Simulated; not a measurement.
# Li: single-point calculation

- system: Li (Im-3m, 1 atom in the cell)
- method: DFT, r2SCAN, PAW with the program's default frozen-core files, scalar-relativistic, no spin polarisation

It belongs to a series of runs on one base structure; here: PAW files. Figures and captions count atoms from 1; the log counts them from 0 in places.

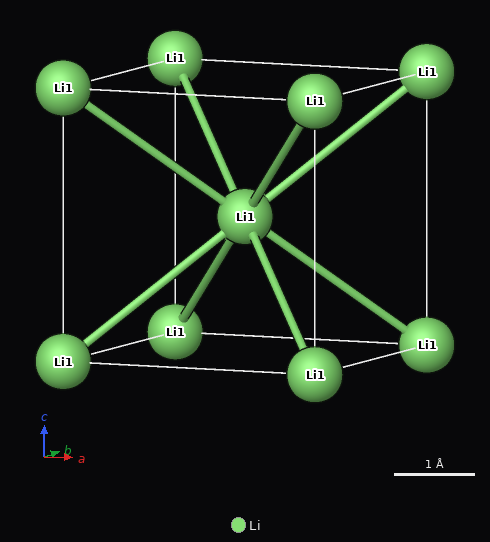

**Figure 1.** The input geometry (ball-and-stick view of the cell 2 times as large as that of the calculation, set on its symmetry axes, seen slightly off an axis; atoms are numbered from 1 in the order of the input).

**Results in brief**

```tsv
quantity	value
outcome	converged
space group (tolerance 0.01 Å)	Im-3m (229)
electrons treated	3
free energy	−205.1357 eV
Fermi energy	0.967 eV
pressure	0.01 GPa
largest force (length of the vector)	under 0.001 eV/Å
hardware	1 thread of Arm Neoverse N1, 24 GiB of memory available, shared host
wall time	6.8 s
peak memory	0.31 GiB
```

**The input**
```yaml
crystal:
  lattice:
    - [-1.7380744075, 1.7380744075, 1.7380744075]
    - [1.7380744075, -1.7380744075, 1.7380744075]
    - [1.7380744075, 1.7380744075, -1.7380744075]
  atoms:
    - { symbol: Li, position: [0.0, 0.0, 0.0] }
kpoints:
  mp_grid: { grid: [20, 20, 20] }
scf:
  occupations: { method: fermi_dirac, width: 0.05 }
hamiltonian:
  xc: r2scan
  pseudopotentials: { kind: paw }
output:
  forces: true
  stress: true
  eigenvalues: true
```

Launch command:
```bash
dft run input.yaml --threads 1 --pin off --max-ram 3072MiB --backend cpu --events-out ev --progress --plain --runs-dir out
```

**Output**
```
Engine: dft, aarch64-unknown-linux-gnu
Pseudopotentials: kind: paw
Pseudopotential: Li, paw, valence charge 3, recommended cutoff 500 eV (meta_gga), Li.paw
Functional definition: r2SCAN
  parameter k0 = 0.174
  parameter k1 = 0.065
  parameter a1 = 4.9479
  exchange = r2scan_x(k0 = k0, k1 = k1, a1 = a1)
  correlation = r2scan_c
Crystal: 1 atoms, lattice volume = 21.002 Å³
Basis set: ecut = 500 eV, 555 PW (Γ), exchange–correlation on 96×96×96 points (64 copies of the dense FFT grid, shifted against one another)
Bands: 6, of which v1, the nominal top of the filled ones, is band 2 counted from 1 (1 counted from 0)
Symmetry: 48 space group operations
Space group: Im-3m (ITA 229), of the structure as read, at distance tolerance 2.8e-5 Å
k-points: 256 of 8000
Non-local potential: Li, projectors of the file, l = 0: 3, l = 1: 2, l = 2: 1
PAW form: soft (Blöchl's): semilocal exchange-correlation on the pseudo side does not see the compensation charge
PAW one-centre angular grid: Li, 302 points (default); XC on 327 of its mesh's 2665 points in the sphere
Initial density: superposition of atomic densities (neutral atoms: chi_scale 0, normalization atom), corrected by the library's trained network
Initial wavefunctions: pseudopotential atomic-orbital guess
Functional: x = r2scan, c = r2scan; τ floored in thin density (d = 2e-4 eV/Å³)
SCF iter   1: F=—  HF=-205.135839 eV  |F-HF|=—  |Δ(HF+E_count)|=         —  Δρ=2.24e-3  dr2=3.03e-4  dr2_τ=3.16e-4  ethr=1.77e-3  ⟨swp⟩=5.6  Hψ=13028  notcnv=0
preconditioner: auto → none  [metal: Δε(μ)=0.040 eV  Ē_g=11.296 eV  σ=0.050 eV  W_gap=0.19  n_scr=0 (ndim 8)  ℏωp=8.1 eV  f_vac=0.000  D(μ)=0.46/eV (n_scr^D=0)]
SCF iter   2: F=—  HF=-205.135689 eV  |F-HF|=—  |Δ(HF+E_count)|=   1.51e-4  Δρ=1.05e-3  dr2=7.66e-5  dr2_τ=6.67e-6  ethr=1.01e-5  ⟨swp⟩=2.0  Hψ=5064  notcnv=0  defer=56
SCF iter   3: F=—  HF=-205.135696 eV  |F-HF|=—  |Δ(HF+E_count)|=   7.37e-6  Δρ=5.07e-5  dr2=2.91e-7  dr2_τ=1.53e-7  ethr=2.55e-6  ⟨swp⟩=2.0  Hψ=1973  notcnv=0  defer=56
iter 4 did not close the SCF: its close was put off for the readings that it lacked (scf_convergence_deferred on its scf_iter line)
SCF iter   4: F=-205.135699 eV  HF=-205.135699 eV  |F-HF|=5.18e-10  |Δ(HF+E_count)|=   2.75e-6  Δρ=1.25e-5  dr2=8.34e-9  dr2_τ=1.64e-9  ethr=9.69e-9  ⟨swp⟩=2.0  Hψ=1877  notcnv=0  defer=56
iter 5 did not close the SCF: its close was put off for the readings that it lacked (scf_convergence_deferred on its scf_iter line)
SCF iter   5: F=-205.135699 eV  HF=-205.135699 eV  |F-HF|=1.53e-9  |Δ(HF+E_count)|=   3.91e-9  Δρ=1.68e-6  dr2=1.74e-10  dr2_τ=2.22e-11  ethr=2.78e-10  ⟨swp⟩=2.0  Hψ=1870  notcnv=0  defer=56
SCF iter   6: F=-205.135699 eV  HF=-205.135699 eV  |F-HF|=1.03e-11  |Δ(HF+E_count)|=   1.35e-9  Δρ=3.06e-7  dr2=6.05e-12  dr2_τ=3.20e-13  ethr=5.81e-12  ⟨swp⟩=1.8  Hψ=4876  notcnv=0
SCF 1 converged in 6 iterations: F = -205.135699 eV  dr2 = 6.05e-12
  greatest PAW one-centre occupation: 0.999 electrons in one spin orbital (limit 2), on the Li atom at site 0 (counted from 0), in its partial waves of l = 0
```

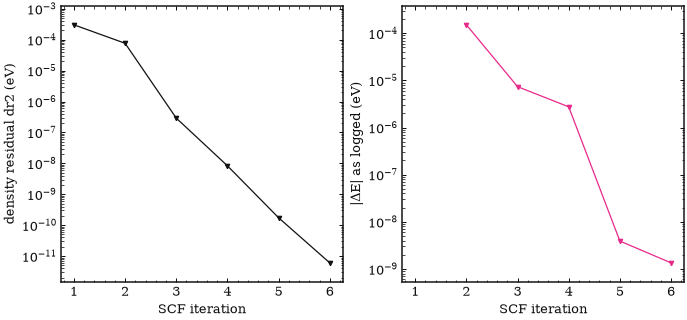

**Figure 2.** Convergence of the self-consistent field: density residual dr2 and size of the energy change against the SCF iteration. The residual falls at every step.

```
SCF converged after 6 iterations
Free energy (F): -205.135699 eV
Harris-Foulkes:  -205.135699 eV  (|F-HF|=1.03e-11)
Internal energy: -205.132039 eV  (E = F + TS)
E sigma→0 (E₀):  -205.133869 eV
Entropy (-TS):   -0.003660 eV (-3.660 meV/atom)
Fermi energy:    0.966726 eV
--- Per-component energies (eV) ---
  E_band       = -94.904591
  E_kinetic    = 21.123983
  E_local      = -133.335186  (includes V_loc(G=0)·N_el)
  E_nonlocal   = -33.327296
  E_hartree    = 39.649712
  E_xc         = -9.587911
  E_vxc        = -13.660870  (∫ρ·V_xc dr)
  E_paw        = -21.816800  (= ΣΔE_a)
  E_vpaw       = -15.832151  (= ΣTr[D̂ρ^β])
  E_aug_tail   = -0.000098  (compensation charges beyond the density's cutoff)
  E_vtau       = 0.827577  (kinetic-family band-sum trace: ∫τ·v_τ [+ j·A + Jᵃ·Aᵃ] dr)
  E_ewald      = -67.838443
  E_smearing   = -0.003660  (= −TS)
  E_closure    = -0.000000  (closes the sum)
  Σ components = -205.135699   (vs F -205.135699, Δ=0.00e0)
--- Forces (eV/Å), atoms counted from 1 ---
  atom   1  Li     0.00000000    -0.00000000    -0.00000000
  max |Σ_I F_I| component: 5.65e-33 eV/Å
--- Stress (GPa, compression-positive) ---
        0.007850      -0.000000       0.000000
       -0.000000       0.007850       0.000000
        0.000000       0.000000       0.007850
  P = ⅓ Tr σ = 0.0078 GPa (0.078 kbar)
--- Band table (eV; the first three rows and the last of 256) ---
  k-point 0: bands = ["-47.1956", "-2.9187", "16.7887", "16.7887", "16.7887", "21.1235"]
  k-point 1: bands = ["-47.1952", "-2.8671", "16.4025", "16.4904", "16.6898", "20.3332"]
  k-point 2: bands = ["-47.1939", "-2.7121", "15.2578", "15.8206", "16.4028", "19.3572"]
  k-point 255: bands = ["-47.1657", "6.9247", "6.9247", "6.9247", "9.0110", "9.0110"]
```
